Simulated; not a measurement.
# interstitial Li in Si: molecular dynamics, part 2 of 3

Aim: see whether the interstitial stays in its void or moves on. The start is relaxed first. Runs: 220 steps of 1 fs under a Nosé-Hoover thermostat at 600 K; 200 steps of 1 fs under a Langevin thermostat at 840 K. The host cell (diamond) has 16 atoms, cell charge +1; the extra atom is the last.

DFT PBEsol, plane waves, PAW, scalar-relativistic, no spin polarisation. Earlier steps stand in the parts before.

### Step 5. The output, continued: dynamics from the start

The log, continued, cut to the lines that bear on the results:

```text
md step    16: t =    16.00 fs  T =   172.4 K  F+E_penalty+E_count = -10151.27829423 eV  E_kin = 0.356541 eV  conserved = -10150.92236414 eV  (3 SCF iters)
[...]
md step    31: t =    31.00 fs  T =   273.6 K  F+E_penalty+E_count = -10151.48542933 eV  E_kin = 0.565850 eV  conserved = -10150.92296382 eV  (3 SCF iters)
[...]
  atom   4  Si    -0.44927146    -0.00803242    -1.15842623
  atom   5  Si     0.33166961    -0.23446890    -0.67012310
  atom   6  Si     0.43691285    -0.25744728    -0.42770517
  atom   7  Si     0.28006927    -0.74345153     0.69263910
  atom   8  Si    -0.27648671     0.49799805    -0.32989312
[...]
--- MD trajectory: 220 steps, t = 0.0 → 220.0 fs ---
  final state: T = 465.0 K   F+E_penalty+E_count = -10151.53320982 eV   E_kin = 0.961787 eV
  conserved energy: peak-to-peak 1.449e-3 eV (8.521e-5 eV/atom) over 220.0 fs
```

It took 15 min on 1 thread of Arm Neoverse V1, shared host; peak memory 0.6 GiB.

### Step 6. What the atoms did

One step in 12; energies are changes from step 0; msd is the mean square displacement from the start, the centre of mass held:

| time (fs) | T (K) | potential energy change (meV/atom) | conserved energy change (meV/atom) | msd Li (Å²) | msd Si (Å²) |
| --- | --- | --- | --- | --- | --- |
| 0.0 | 600 | 0.0 | 0.00 | 0.000 | 0.000 |
| 12.0 | 293 | 37.4 | 0.06 | 0.093 | 0.005 |
| 24.0 | 128 | 57.6 | 0.08 | 0.205 | 0.010 |
| 36.0 | 374 | 27.8 | 0.02 | 0.157 | 0.010 |
| 48.0 | 313 | 35.9 | 0.05 | 0.053 | 0.014 |
| 60.0 | 240 | 45.2 | 0.06 | 0.003 | 0.018 |
| 72.0 | 324 | 35.8 | 0.03 | 0.022 | 0.018 |
| 84.0 | 227 | 48.4 | 0.06 | 0.024 | 0.018 |
| 96.0 | 288 | 41.8 | 0.05 | 0.020 | 0.015 |
| 108.0 | 422 | 26.8 | 0.03 | 0.042 | 0.011 |
| 120.0 | 343 | 38.2 | 0.05 | 0.049 | 0.011 |
| 132.0 | 281 | 47.0 | 0.06 | 0.076 | 0.012 |
| 144.0 | 331 | 42.4 | 0.05 | 0.080 | 0.011 |
| 156.0 | 365 | 40.0 | 0.06 | 0.029 | 0.011 |
| 168.0 | 414 | 36.0 | 0.05 | 0.004 | 0.012 |
| 180.0 | 346 | 46.2 | 0.05 | 0.062 | 0.014 |
| 192.0 | 203 | 64.8 | 0.09 | 0.129 | 0.014 |
| 204.0 | 429 | 38.7 | 0.05 | 0.079 | 0.010 |
| 216.0 | 522 | 29.5 | 0.04 | 0.009 | 0.009 |
| 220.0 | 465 | 37.1 | 0.05 | 0.011 | 0.009 |

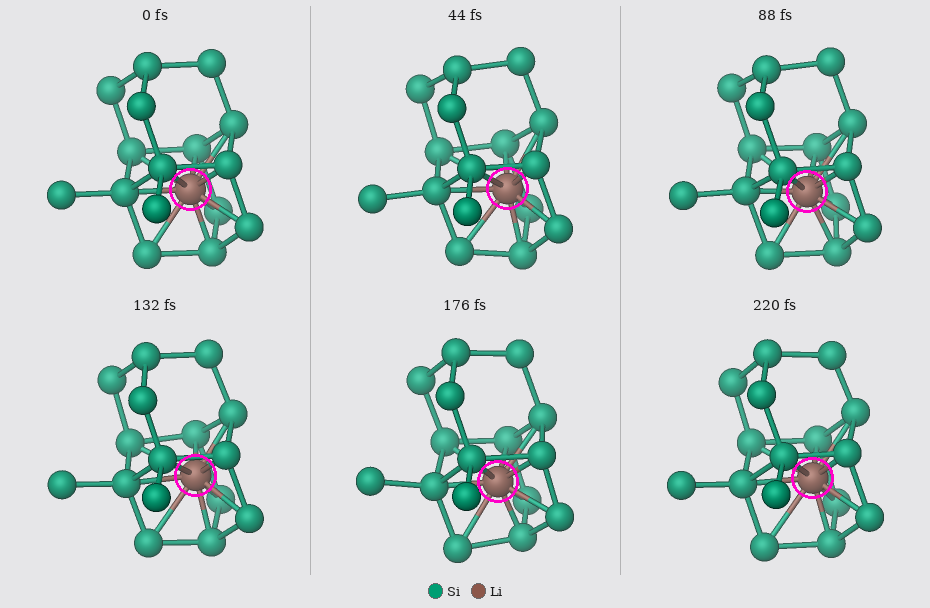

Six frames of the run, seen slightly off an axis. Each atom of the cell is drawn once, at one copy chosen for all pictures, so bonds across the cell's faces may be missing. Atoms are followed across the cell's faces. Sticks are the contacts of the first frame, kept unless stretched by 40 %.

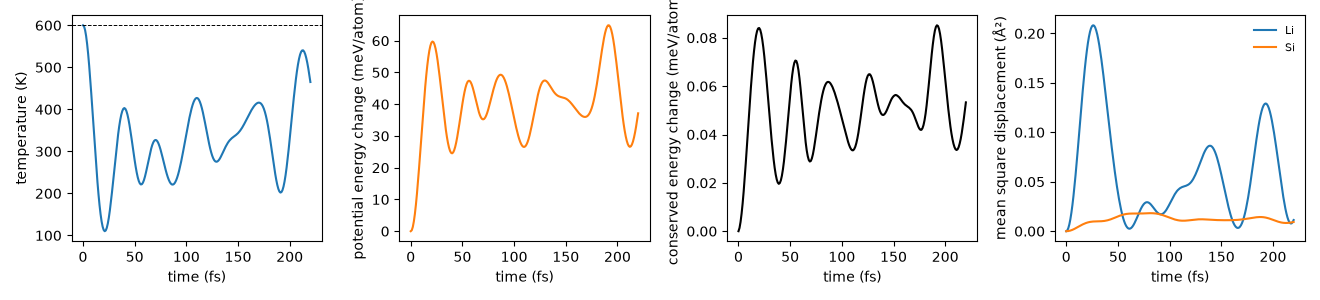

Time series of the run, each on its own scale. The dashed line is the set temperature.

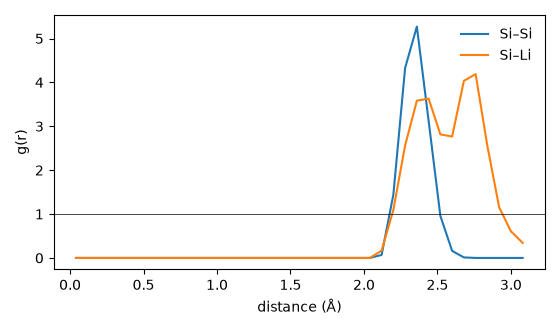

Pair distribution functions over the second half of the run, in bins of 0.08 Å, lightly smoothed, out to 3.1 Å.

First peaks of g(r) (not always the tallest), and, where a minimum follows, the mean number of second-named atoms round a first-named one up to the next minimum:

| pair | peak (Å) | height | minimum (Å) | neighbours |
| --- | --- | --- | --- | --- |
| Si–Si | 2.36 | 5.3 | 2.76 | 4.0 |
| Si–Li | 2.44 | 3.6 | - | - |

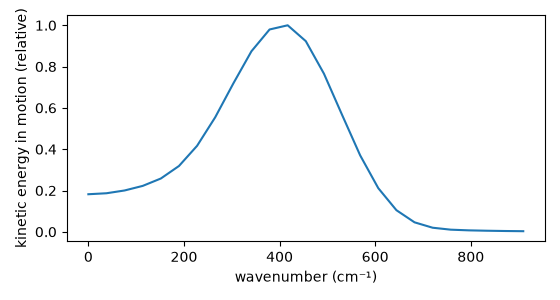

Power spectrum of the mass-weighted velocities; a run of 220 fs resolves no finer than about 300 cm⁻¹.

Maxima of the velocity power spectrum (cm⁻¹, relative height; resolution about 300 cm⁻¹): 420 (100).

### Step 7. Positions and forces

Positions (Å) and forces (eV/Å):

```xyz
17
Lattice="0.000 5.430 5.430 5.430 0.000 5.430 5.430 5.430 0.000" Properties=species:S:1:pos:R:3:forces:R:3 pbc="T T T" time_fs=37.0 T=387 dE=0.4484
Si   -0.025    0.045    0.047    0.155    0.076    0.125
Si    1.446    1.378    1.333   -0.491   -0.588    0.393
Si    2.770    2.720    0.000   -0.177    0.219   -0.248
Si    4.011    4.127    1.364    0.221    0.191    0.257
Si    2.619   -0.063    2.800    0.528   -0.565   -0.382
Si    4.060    1.330    4.087   -0.245    0.185   -0.074
Si    5.376    2.756    2.692    0.350   -0.215    0.097
Si    6.731    3.945    4.107    0.233    0.533   -0.038
Si    0.071    2.662    2.698   -0.544    0.762   -0.331
Si    1.252    4.091    4.127    0.319   -0.409   -0.099
Si    2.653    5.391    2.799   -0.251    0.294   -0.431
Si    4.037    6.822    4.007    0.472   -0.221   -0.090
Si    2.756    2.776    5.363   -0.355   -0.034    0.495
Si    4.135    4.073    6.736    0.117   -0.056    0.268
Si    5.520    5.526    5.285   -0.046   -0.643    0.632
Si    6.859    6.835    6.800    0.074    0.051   -0.337
Li    4.246    6.503    6.952   -0.359    0.418   -0.238
17
Lattice="0.000 5.430 5.430 5.430 0.000 5.430 5.430 5.430 0.000" Properties=species:S:1:pos:R:3:forces:R:3 pbc="T T T" time_fs=73.0 T=319 dE=0.6194
Si   -0.020    0.071    0.069   -0.430   -0.093   -0.284
Si    1.419    1.288    1.444    0.215    0.206   -0.478
Si    2.772    2.742   -0.040   -0.298    0.012    0.164
Si    4.019    4.187    1.460    0.045   -0.243   -0.659
Si    2.736   -0.261    2.747   -0.341    1.330    0.275
Si    3.948    1.327    4.073    0.901   -0.002   -0.156
Si    5.443    2.734    2.663   -0.467   -0.103    0.860
Si    6.754    3.963    4.137    0.041   -0.239   -0.601
Si    0.038    2.750    2.647    0.127   -0.336    0.066
Si    1.244    4.038    4.146    0.016    0.794   -0.050
Si    2.541    5.462    2.755    0.669   -0.260    0.530
Si    4.131    6.785    3.946   -0.451   -0.180    0.508
Si    2.724    2.813    5.440    0.325   -0.232   -0.868
Si    4.156    4.112    6.703    0.253   -0.467    0.217
Si    5.554    5.435    5.394   -0.380    0.795   -0.476
Si    6.872    6.873    6.728   -0.687   -0.284    0.401
Li    3.993    6.893    6.685    0.462   -0.698    0.551
17
Lattice="0.000 5.430 5.430 5.430 0.000 5.430 5.430 5.430 0.000" Properties=species:S:1:pos:R:3:forces:R:3 pbc="T T T" time_fs=110.0 T=427 dE=0.4515
Si   -0.090    0.065    0.019    0.571   -0.433    0.820
Si    1.423    1.295    1.372   -0.511    0.104    0.187
Si    2.725    2.707    0.019   -0.017    0.062   -0.336
Si    4.003    4.118    1.393    0.076   -0.005    0.432
Si    2.767   -0.096    2.761   -0.489   -0.911   -0.361
Si    4.079    1.331    4.046   -0.830    0.200    0.628
Si    5.378    2.722    2.811    0.342    0.640   -1.254
Si    6.800    4.003    4.057    0.265    0.343    0.491
Si    0.077    2.701    2.704   -0.185    0.106    0.174
Si    1.264    4.185    4.121    0.201   -0.846   -0.273
Si    2.644    5.465    2.792   -0.143    0.160   -0.812
Si    4.085    6.768    4.052    0.020    0.772   -0.349
Si    2.726    2.761    5.306   -0.581    0.036    0.868
Si    4.171    4.019    6.707   -0.074    0.060   -0.088
Si    5.521    5.493    5.318    0.021   -0.941    0.475
Si    6.740    6.850    6.788    1.041    0.229   -0.096
Li    4.068    6.618    6.872    0.292    0.425   -0.507
17
Lattice="0.000 5.430 5.430 5.430 0.000 5.430 5.430 5.430 0.000" Properties=species:S:1:pos:R:3:forces:R:3 pbc="T T T" time_fs=147.0 T=337 dE=0.7162
Si   -0.007   -0.063    0.096   -0.625    0.230   -0.956
Si    1.291    1.332    1.381    0.601   -0.145    0.233
Si    2.639    2.725    0.004    0.010   -0.445    0.405
Si    3.990    4.034    1.398    0.249    0.543   -0.662
Si    2.719   -0.066    2.668    0.847    0.296   -0.158
Si    4.030    1.367    4.154    0.416   -0.233   -0.571
Si    5.429    2.849    2.710    0.430   -0.978    1.329
Si    6.887    4.100    4.067   -0.660   -0.093   -0.567
Si    0.065    2.691    2.805   -0.352    0.555   -0.957
Si    1.360    4.141    4.033    0.001    0.555    0.271
Si    2.739    5.500    2.652    0.004   -0.059    1.077
Si    4.054    6.895    4.067    0.122   -1.272    0.314
Si    2.580    2.731    5.413    1.095    0.316   -1.041
Si    4.113    3.896    6.684    0.257    0.939    0.747
Si    5.506    5.374    5.357   -0.200    0.297    0.130
Si    6.859    6.863    6.799   -1.550   -0.649    0.141
Li    4.310    6.678    6.779   -0.646    0.141    0.265
17
Lattice="0.000 5.430 5.430 5.430 0.000 5.430 5.430 5.430 0.000" Properties=species:S:1:pos:R:3:forces:R:3 pbc="T T T" time_fs=183.0 T=296 dE=0.8949
Si   -0.027   -0.056   -0.100    0.555   -0.096    1.026
Si    1.258    1.290    1.432   -0.405    0.262   -0.445
Si    2.550    2.683    0.017    0.177    0.655   -0.788
Si    4.070    4.069    1.318   -0.076   -0.098    0.600
Si    2.824   -0.007    2.659   -0.919    0.031    0.466
Si    4.105    1.340    4.080   -0.645    0.400    0.499
Si    5.517    2.676    2.879   -0.394    0.932   -1.343
Si    6.853    4.178    4.000    0.123   -0.555    0.699
Si   -0.033    2.809    2.740    0.520   -0.967    0.773
Si    1.440    4.179    3.998   -0.389   -0.733    0.076
Si    2.788    5.508    2.729   -0.082   -0.121   -1.078
Si    4.126    6.719    4.160   -0.475    1.547   -0.513
Si    2.687    2.742    5.365   -0.462   -0.545    0.552
Si    4.080    4.048    6.769   -0.246   -0.657   -0.675
Si    5.444    5.357    5.444    0.224   -0.279   -0.248
Si    6.668    6.742    6.792    1.769    0.754    0.185
Li    3.921    7.052    6.801    0.727   -0.528    0.215
17
Lattice="0.000 5.430 5.430 5.430 0.000 5.430 5.430 5.430 0.000" Properties=species:S:1:pos:R:3:forces:R:3 pbc="T T T" time_fs=220.0 T=465 dE=0.6314
Si    0.061   -0.061   -0.058   -0.381   -0.145   -0.356
Si    1.214    1.359    1.328    0.782    0.153    0.455
Si    2.609    2.744   -0.054    0.320    0.017    1.374
Si    4.142    4.069    1.360   -0.449   -0.008   -1.158
Si    2.630    0.061    2.774    0.332   -0.234   -0.670
Si    4.080    1.384    4.123    0.437   -0.257   -0.428
Si    5.491    2.792    2.707    0.280   -0.744    0.693
Si    6.782    4.099    4.086   -0.277    0.498   -0.330
Si   -0.012    2.682    2.821   -0.209    0.926   -1.402
Si    1.438    4.034    4.001    0.162    0.520    0.032
Si    2.822    5.451    2.630   -0.064   -0.208    1.347
Si    4.031    6.890    4.113    0.127   -1.548   -0.004
Si    2.661    2.651    5.439    0.728    1.074   -0.872
Si    3.995    4.024    6.756    0.329    0.149    1.186
Si    5.434    5.375    5.448    0.092    0.360   -0.154
Si    6.910    6.798    6.806   -1.786   -0.688    0.224
Li    4.165    6.754    6.812   -0.423    0.136    0.064
```

On run 1: Against a set 600 K the second half averages 360 K with a spread of 84 K (in equilibrium 17 atoms would scatter by about 122 K, over a far longer run); 42 meV/atom has gone into potential energy, and a thermostat that acts over some 200 fs has not made it up in 220 fs. The conserved energy strays from its start by at most 0.09 meV/atom, 0.2 % of the mean kinetic energy, which is good for a step of 1 fs. No atom gets farther than 0.46 Å from its start, with the drift of the whole removed, against a typical distance of 2.3 Å between sites at the start. The interstitial Li17 strays up to 0.46 Å from where this run began and ends 0.11 Å from it (the host's drift taken out), so it has kept its site.

### Step 8. Run 2

200 steps of 1 fs under a Langevin thermostat at 840 K, starting from the last frame of an earlier run, with new velocities.

Input file input.yaml:

```yaml
accuracy: low
crystal:
  lattice:
    - [0.0, 5.43, 5.43]
    - [5.43, 0.0, 5.43]
    - [5.43, 5.43, 0.0]
  atoms:
    - { symbol: Si, position: [-0.01656241, 0.00585497, 0.00540989] }
    - { symbol: Si, position: [0.13558104, 0.10898083, 0.11468662] }
    - { symbol: Si, position: [0.00732898, -0.01736872, 0.49791138] }
    - { symbol: Si, position: [0.11856633, 0.1319755, 0.63078501] }
    - { symbol: Si, position: [0.01888198, 0.49206064, -0.0077244] }
    - { symbol: Si, position: [0.13137329, 0.6280048, 0.12346184] }
    - { symbol: Si, position: [0.00079154, 0.49766916, 0.5134885] }
    - { symbol: Si, position: [0.129169, 0.62325108, 0.62577212] }
    - { symbol: Si, position: [0.50776032, 0.01177501, -0.01391585] }
    - { symbol: Si, position: [0.60750079, 0.1293555, 0.1354467] }
    - { symbol: Si, position: [0.48420404, 6.564e-05, 0.51964295] }
    - { symbol: Si, position: [0.64201965, 0.11539525, 0.62691141] }
    - { symbol: Si, position: [0.49993485, 0.50181044, -0.01166626] }
    - { symbol: Si, position: [0.62474874, 0.61946848, 0.11629366] }
    - { symbol: Si, position: [0.49620502, 0.50703787, 0.49370558] }
    - { symbol: Si, position: [0.61641826, 0.63707488, 0.63551641] }
    - { symbol: Li, position: [0.86561042, 0.38886709, 0.3782669] }
total_charge: 1
basis:
  ecutwfc: 420.0
kpoints:
  mp_grid: { grid: [2, 2, 2] }
hamiltonian:
  xc: pbesol
  pseudopotentials: { kind: paw, paw: { folder: soft_1 } }
scf:
  occupations: { method: fermi_dirac, width: 0.05 }
  lower_state_search: "off"
  convergence: { dr2_threshold: 0.1 }
  max_iter: 85
md:
  timestep: 1
  n_steps: 200
  ensemble: nvt_langevin
  temperature: 840.0
  initial_velocities: maxwell_boltzmann
  seed: 680343
  friction: 0.005
```

On the command line:

```bash
$ dft run input.yaml --threads 1 --pin off --max-ram 3072MiB --backend cpu --events-out ev --progress --plain --runs-dir out
```

Log, cut to the lines that bear on the results:

```text
Warning: md: disabling space-group detection — thermal motion breaks the input geometry's symmetry, so no spatial operation reduces the k-mesh or symmetrises the density; time reversal is kept, so that k and −k are solved as one point where they differ and the mesh holds both, and exact [...]
Warning: <dir> the record states the generating functional pbe (its physics header spells it `PBE`), which answers neither for hamiltonian.xc's functional nor for the pbesol family's — results may be inconsistent (PPs are generated against a specific XC)
[...]
Warning: scf.convergence.dr2_threshold = 1e-1 eV is looser than this run's default, which is 1e-7 eV or tighter. The error in the forces grows as the threshold's square root, so leave the key out unless less accurate forces are enough
[...]
Warning: RAYON_NUM_THREADS=1 ignored (pool sized by the plan → 1); use --threads N
[...]
md step     0: t =     0.00 fs  T =   790.6 K  F+E_penalty+E_count = -10151.53258754 eV  E_kin = 1.737254 eV  (4 SCF iters)
[...]
md step     4: t =     4.00 fs  T =   722.2 K  F+E_penalty+E_count = -10151.36307811 eV  E_kin = 1.586885 eV  (2 SCF iters)
[...]
md step     8: t =     8.00 fs  T =   590.7 K  F+E_penalty+E_count = -10151.10145201 eV  E_kin = 1.297995 eV  (2 SCF iters)
[...]
md step    12: t =    12.00 fs  T =   467.6 K  F+E_penalty+E_count = -10150.84949440 eV  E_kin = 1.027461 eV  (2 SCF iters)
[...]
md step    16: t =    16.00 fs  T =   379.8 K  F+E_penalty+E_count = -10150.71295801 eV  E_kin = 0.834676 eV  (2 SCF iters)
md step    17: t =    17.00 fs  T =   373.7 K  F+E_penalty+E_count = -10150.69670145 eV  E_kin = 0.821202 eV  (2 SCF iters)
md step    18: t =    18.00 fs  T =   368.2 K  F+E_penalty+E_count = -10150.68811409 eV  E_kin = 0.809158 eV  (2 SCF iters)
```

### Step 9. The log goes on: dynamics from the last frame of the run before

Output, continued, cut to the lines that bear on the results:

```text
md step    19: t =    19.00 fs  T =   360.0 K  F+E_penalty+E_count = -10150.68660892 eV  E_kin = 0.791164 eV  (2 SCF iters)
[...]
md step    34: t =    34.00 fs  T =   621.5 K  F+E_penalty+E_count = -10151.25670766 eV  E_kin = 1.365682 eV  (2 SCF iters)
[...]
md step    49: t =    49.00 fs  T =   625.1 K  F+E_penalty+E_count = -10151.20031219 eV  E_kin = 1.373536 eV  (2 SCF iters)
[...]
  atom   3  Si     1.78396136    -0.93434540    -0.06864027
  atom   4  Si     0.37228628    -0.91402661     0.12078755
  atom   5  Si    -0.60955642    -1.81337419    -0.04274651
  atom   6  Si     0.87869905     1.28072368    -0.61433050
  atom   7  Si    -0.81575900    -0.25538198    -0.77103355
  atom   8  Si    -0.66951204     1.24855656     0.02170425
[...]
--- MD trajectory: 200 steps, t = 0.0 → 200.0 fs ---
  final state: T = 870.7 K   F+E_penalty+E_count = -10150.71043318 eV   E_kin = 1.913255 eV
```

It took 10 min on 1 thread of Arm Neoverse V1, shared host; peak memory 0.62 GiB.

(Continued in part 3 of 3.)
